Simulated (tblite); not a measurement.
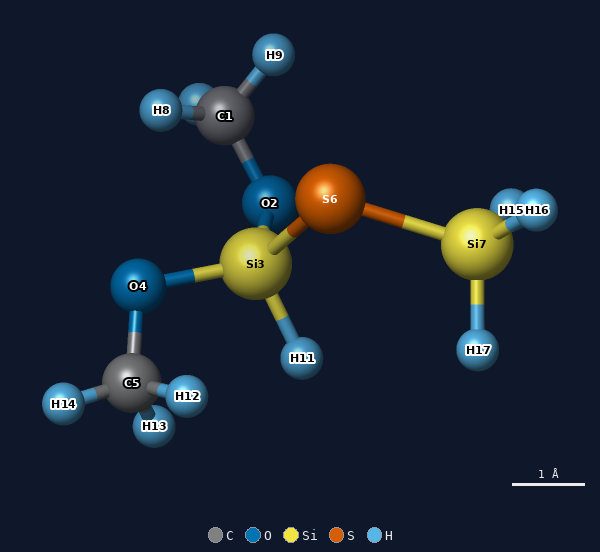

Figure 1. The input geometry (ball-and-stick view, seen at a tilt; atoms are numbered from 1 in the order of the input). Bond lengths as drawn: C–H 1.08 to 1.12 Å, C–O 1.38 to 1.40 Å, H–Si 1.47 to 1.48 Å, O–Si 1.71 to 1.72 Å and S–Si 2.14 to 2.16 Å.

**Run report: C$_{2}$H$_{10}$O$_{2}$SSi$_{2}$, geometry relaxation (part 1 of 2)**

System: C$_{2}$H$_{10}$O$_{2}$SSi$_{2}$.
Method: GFN2-xTB geometry optimisation, gas phase (tblite 0.8.0).

The program's output
```
step      E/eV     max force
  0    -661.93211    2.970
  1    -662.19706    1.480
  2    -662.30446    0.945
  3    -662.35566    0.839
  4    -662.44011    0.788
  5    -662.49039    0.751
  6    -662.56186    0.626
  7    -662.60705    0.669
  8    -662.65134    0.518
  9    -662.67551    0.306
 10    -662.69561    0.487
 11    -662.71326    0.503
 12    -662.73205    0.350
 13    -662.74845    0.310
 14    -662.75972    0.219
 15    -662.76887    0.298
 16    -662.77569    0.212
 17    -662.77908    0.144
 18    -662.78146    0.142
 19    -662.78399    0.148
 20    -662.78731    0.191
 21    -662.79149    0.169
 22    -662.79570    0.152
 23    -662.79906    0.147
 24    -662.80204    0.191
 25    -662.80558    0.205
 26    -662.80948    0.164
 27    -662.81327    0.140
 28    -662.81687    0.207
 29    -662.82056    0.225
 30    -662.82481    0.184
 31    -662.82926    0.139
 32    -662.83298    0.123
 33    -662.83627    0.146
 34    -662.83989    0.201
 35    -662.84379    0.212
 36    -662.84773    0.172
 37    -662.85110    0.199
 38    -662.85420    0.316
 39    -662.85961    0.227
 40    -662.87071    0.180
 41    -662.87810    0.172
 42    -662.88359    0.161
 43    -662.88668    0.133
 44    -662.88963    0.143
 45    -662.89323    0.140
 46    -662.89768    0.121
 47    -662.90034    0.106
 48    -662.90301    0.116
 49    -662.90536    0.157
 50    -662.90732    0.128
 51    -662.90832    0.078
 52    -662.90883    0.048
 53    -662.90923    0.051
 54    -662.90986    0.064
 55    -662.91050    0.061
 56    -662.91122    0.062
 57    -662.91183    0.059
 58    -662.91229    0.053
 59    -662.91267    0.042
 60    -662.91310    0.053
 61    -662.91359    0.056
 62    -662.91408    0.055
 63    -662.91457    0.052
 64    -662.91520    0.058
 65    -662.91620    0.083
 66    -662.91773    0.116
 67    -662.91959    0.133
 68    -662.92133    0.101
 69    -662.92274    0.079
 70    -662.92409    0.084
 71    -662.92575    0.096
 72    -662.92755    0.087
 73    -662.92921    0.098
 74    -662.93081    0.098
 75    -662.93208    0.131
 76    -662.93331    0.102
 77    -662.93460    0.076
 78    -662.93615    0.086
 79    -662.93673    0.070
 80    -662.93777    0.045
 81    -662.93833    0.044
 82    -662.93866    0.044
 83    -662.93901    0.058
 84    -662.93947    0.056
 85    -662.94053    0.053
 86    -662.94100    0.063
 87    -662.94154    0.069
 88    -662.94223    0.067
 89    -662.94323    0.057
 90    -662.94415    0.060
 91    -662.94498    0.064
 92    -662.94578    0.080
 93    -662.94666    0.095
 94    -662.94804    0.110
 95    -662.94995    0.093
 96    -662.95180    0.084
 97    -662.95255    0.066
 98    -662.95321    0.053
 99    -662.95363    0.068
100    -662.95394    0.039
101    -662.95420    0.033
102    -662.95438    0.029
103    -662.95459    0.028
104    -662.95480    0.028
105    -662.95504    0.035
106    -662.95531    0.035
107    -662.95561    0.036
108    -662.95590    0.036
109    -662.95612    0.037
110    -662.95632    0.030
111    -662.95657    0.031
112    -662.95698    0.041
113    -662.95762    0.060
114    -662.95848    0.078
115    -662.95931    0.074
116    -662.95987    0.058
117    -662.96021    0.043
118    -662.96051    0.043
119    -662.96087    0.057
120    -662.96139    0.060
121    -662.96200    0.055
122    -662.96248    0.042
123    -662.96273    0.039
124    -662.96299    0.041
125    -662.96333    0.045
126    -662.96381    0.042
127    -662.96431    0.037
128    -662.96477    0.049
129    -662.96516    0.044
130    -662.96557    0.050
131    -662.96600    0.044
132    -662.96637    0.033
133    -662.96663    0.039
134    -662.96685    0.043
135    -662.96704    0.034
136    -662.96725    0.042
137    -662.96748    0.047
138    -662.96778    0.048
139    -662.96815    0.055
140    -662.96864    0.058
141    -662.96921    0.084
142    -662.96986    0.094
143    -662.97047    0.078
144    -662.97105    0.052
145    -662.97133    0.039
146    -662.97147    0.041
147    -662.97155    0.016
148    -662.97158    0.010
```

Trajectory as extended XYZ (Å, eV, eV/Å), 13 of the 149 frames kept, from step=0 to step=148
```
17
Properties=species:S:1:pos:R:3:forces:R:3 step=0 energy=-661.93211
C    -0.3261    2.6336    0.4221   -0.4620   2.1790   0.2010
O    -0.1263    1.6218   -0.4921   -0.2490  -2.7530   1.0850
Si   -0.3374    0.0500    0.1645   -0.7310   1.0120  -1.0010
O    -1.9112   -0.1936    0.7911    1.8610   0.4190  -0.6810
C    -2.3703   -1.4165    0.2887    0.8780  -0.8890  -0.5770
S     1.1995   -0.4937    1.5516   -0.0540   0.0150   0.3990
Si    2.8793   -1.1297    0.3552    0.1400   0.0860  -0.7050
H    -1.0283    2.3904    1.2388    0.3900  -0.0460  -0.2840
H     0.6215    3.0311    0.8519   -0.3740  -0.5340  -0.1650
H    -0.7823    3.4925   -0.1392    0.2610  -0.5110   0.3420
H    -0.1948   -0.8879   -0.9779    0.0950   0.7410   0.2540
H    -1.5832   -2.1753    0.4978   -0.6200   0.0120  -0.0890
H    -2.4208   -1.3340   -0.8196   -0.5250  -0.2890   0.6500
H    -3.2868   -1.7726    0.7399   -0.2290   0.4810   0.0650
H     3.2593    0.0270   -0.4847   -0.0350  -0.2730   0.2640
H     3.9916   -1.6181    1.1794   -0.3950   0.2040   0.0600
H     2.4092   -2.2130   -0.5278    0.0480   0.1450   0.1810
17
Properties=species:S:1:pos:R:3:forces:R:3 step=12 energy=-662.73205
C    -0.3408    2.6926    0.4597   -0.0180   0.2820  -0.0080
O    -0.1524    1.5557   -0.3270    0.0930  -0.0830   0.0220
Si   -0.2152    0.0028    0.0751    0.1570   0.0270   0.1400
O    -1.6830   -0.3470    0.6371   -0.1870   0.0530   0.0040
C    -2.3754   -1.5099    0.2965   -0.0050  -0.1710   0.0330
S     1.2250   -0.5407    1.5936   -0.1130   0.0190  -0.3310
Si    2.8387   -1.1039    0.2993   -0.0080   0.0010   0.1080
H    -1.0342    2.5410    1.2834   -0.0230  -0.2070   0.0520
H     0.6145    3.0325    0.8564    0.1220  -0.0100   0.0810
H    -0.7491    3.4608   -0.1884   -0.0450   0.2240  -0.1410
H     0.0253   -0.6344   -1.1972    0.1570   0.0150  -0.1350
H    -1.7695   -2.3887    0.5081   -0.0040  -0.1640   0.1520
H    -2.5924   -1.5215   -0.7752   -0.1770   0.0700   0.0850
H    -3.2870   -1.5346    0.8893   -0.0730  -0.0430  -0.0860
H     3.2746    0.0422   -0.4943   -0.0400  -0.0700   0.0100
H     3.8321   -1.5246    1.2675    0.1020  -0.0380   0.0010
H     2.3819   -2.2103   -0.5445    0.0640   0.0930   0.0160
17
Properties=species:S:1:pos:R:3:forces:R:3 step=25 energy=-662.80558
C    -0.3287    2.7399    0.4687   -0.0070  -0.0620   0.0360
O    -0.1287    1.5888   -0.3102   -0.0420   0.0880   0.1020
Si   -0.2157    0.0161    0.0141   -0.1250   0.0430  -0.1570
O    -1.7039   -0.3887    0.4941   -0.0360   0.0630  -0.0740
C    -2.4391   -1.5684    0.3244    0.0260   0.0320   0.0200
S     1.1812   -0.5928    1.5309    0.0510  -0.0650   0.0220
Si    2.8703   -1.1102    0.3256    0.0440  -0.0170  -0.0120
H    -1.0448    2.5501    1.2696    0.0340   0.0460  -0.0220
H     0.6241    3.0599    0.9034   -0.0730  -0.0430  -0.0170
H    -0.7135    3.5294   -0.1824    0.0470  -0.0800   0.0210
H     0.1635   -0.4836   -1.2882    0.0110  -0.0790  -0.0690
H    -1.8589   -2.4487    0.6010    0.0560  -0.0060   0.0800
H    -2.7513   -1.6752   -0.7168    0.0330   0.0520  -0.0300
H    -3.3258   -1.5007    0.9539    0.0060  -0.0020   0.0490
H     3.2999    0.0283   -0.4735   -0.0030   0.0590   0.0040
H     3.8819   -1.5254    1.2792   -0.0100   0.0100   0.0680
H     2.4827   -2.2068   -0.5543   -0.0110  -0.0370  -0.0220
17
Properties=species:S:1:pos:R:3:forces:R:3 step=37 energy=-662.85110
C    -0.3339    2.7416    0.5169    0.0020  -0.0210  -0.0280
O    -0.1637    1.6169   -0.3015    0.0580  -0.0510  -0.0590
Si   -0.2611    0.0222   -0.1547    0.1000   0.0570   0.0860
O    -1.7883   -0.3340    0.2166   -0.0860  -0.0400  -0.0500
C    -2.4611   -1.5531    0.3660    0.0190  -0.0160   0.0090
S     1.0786   -0.7783    1.3598   -0.1280   0.0230  -0.0390
Si    2.9174   -1.1333    0.3234   -0.0720   0.0030   0.0180
H    -1.0918    2.5918    1.2870   -0.0020  -0.1160  -0.0520
H     0.6145    2.9927    1.0007   -0.0240  -0.0160  -0.0280
H    -0.6452    3.5634   -0.1323    0.0500   0.0120   0.0520
H     0.1911   -0.4344   -1.4547   -0.0610   0.0710   0.0040
H    -1.7936   -2.3124    0.7710    0.0000  -0.0750   0.0400
H    -2.8626   -1.9006   -0.5932    0.1560   0.1180   0.0340
H    -3.2959   -1.3976    1.0498    0.0200   0.0250   0.0540
H     3.3415    0.0612   -0.3911   -0.0220   0.0480  -0.0420
H     3.8651   -1.4881    1.3641   -0.0350  -0.0080   0.0720
H     2.6820   -2.2458   -0.5882    0.0260  -0.0140  -0.0690
17
Properties=species:S:1:pos:R:3:forces:R:3 step=49 energy=-662.90536
C    -0.3150    2.6789    0.5184    0.0430  -0.0310   0.0330
O    -0.0750    1.6378   -0.3906   -0.0540   0.0060  -0.0120
Si   -0.2903    0.0506   -0.2881   -0.0880  -0.0840  -0.1000
O    -1.8213   -0.2588    0.1258    0.0060  -0.0740   0.0070
C    -2.3945   -1.5013    0.4420   -0.0100   0.0250   0.0070
S     0.9173   -0.9511    1.1864   -0.0030  -0.0230   0.0890
Si    2.8618   -1.1354    0.3244    0.0620  -0.0050  -0.0350
H    -1.1243    2.4402    1.2095    0.0050  -0.0230  -0.0630
H     0.5960    2.8679    1.0883    0.0320   0.0340   0.0670
H    -0.5740    3.5715   -0.0522   -0.0090  -0.0160  -0.0230
H     0.0999   -0.3675   -1.6207   -0.0260   0.0430   0.0290
H    -1.6692   -2.1553    0.9284    0.0270   0.0080  -0.0190
H    -2.7627   -1.9816   -0.4680    0.0400   0.0230   0.0140
H    -3.2293   -1.3339    1.1228   -0.0120   0.0760  -0.0200
H     3.2587    0.1062   -0.3250   -0.0220   0.0420   0.0150
H     3.6710   -1.4365    1.4944    0.0210  -0.0240  -0.0380
H     2.8441   -2.2197   -0.6561   -0.0140   0.0250   0.0500
17
Properties=species:S:1:pos:R:3:forces:R:3 step=62 energy=-662.91408
C    -0.3035    2.6479    0.5240    0.0000  -0.0240  -0.0180
O    -0.0535    1.6241   -0.4024   -0.0150  -0.0250   0.0020
Si   -0.2920    0.0363   -0.3312    0.0100  -0.0100   0.0060
O    -1.8232   -0.2634    0.0767   -0.0110   0.0530   0.0080
C    -2.3948   -1.4837    0.4602   -0.0070   0.0130   0.0320
S     0.8926   -0.9966    1.1513    0.0180   0.0120   0.0050
Si    2.8639   -1.1148    0.3319   -0.0110   0.0160  -0.0080
H    -1.1435    2.4027    1.1739    0.0110  -0.0140  -0.0070
H     0.5889    2.8133    1.1328   -0.0240   0.0130   0.0100
H    -0.5373    3.5529   -0.0392    0.0360  -0.0040   0.0120
H     0.0725   -0.3419   -1.6794    0.0320  -0.0200   0.0040
H    -1.6659   -2.1013    0.9854    0.0080  -0.0360   0.0220
H    -2.7499   -2.0171   -0.4229   -0.0200  -0.0090  -0.0100
H    -3.2318   -1.2707    1.1251   -0.0270   0.0090  -0.0290
H     3.2182    0.1582   -0.2816    0.0040   0.0020   0.0140
H     3.6844   -1.4431    1.4866   -0.0110   0.0220  -0.0010
H     2.8679   -2.1911   -0.6517    0.0080   0.0020  -0.0420
17
Properties=species:S:1:pos:R:3:forces:R:3 step=74 energy=-662.93081
C    -0.2805    2.5462    0.5163    0.0400  -0.0150  -0.0120
O     0.0186    1.5483   -0.4241    0.0190  -0.0630  -0.0260
Si   -0.2551   -0.0338   -0.3262   -0.0100  -0.0650   0.0150
O    -1.7982   -0.2509    0.0871   -0.0510   0.0080   0.0120
C    -2.4507   -1.4257    0.4866    0.0290   0.0250  -0.0250
S     0.9198   -1.0288    1.1856    0.0420  -0.0230  -0.0270
Si    2.8700   -1.0250    0.3039   -0.0110  -0.0110   0.0110
H    -1.1949    2.3057    1.0594   -0.0090   0.0880  -0.0420
H     0.5413    2.6402    1.2292    0.0220   0.0030   0.0210
H    -0.3947    3.4814   -0.0320   -0.0510   0.0210   0.0490
H     0.1127   -0.4777   -1.6543   -0.0070   0.0170   0.0120
H    -1.8042   -2.0213    1.1323    0.0060  -0.0360  -0.0080
H    -2.7258   -2.0111   -0.3950   -0.0090   0.0100   0.0720
H    -3.3465   -1.1381    1.0377   -0.0130  -0.0070  -0.0440
H     3.1625    0.3127   -0.1882    0.0130   0.0280  -0.0430
H     3.7539   -1.3991    1.3951   -0.0320  -0.0290   0.0210
H     2.8648   -2.0110   -0.7739    0.0240   0.0470   0.0120
```

The GFN2-xTB geometry optimisation behind this (17 atoms in its input) needed 4.2 s on one thread of Intel Xeon at 2.5 GHz, with a peak memory of 0.18 GiB. The host was shared, so the time is rough.
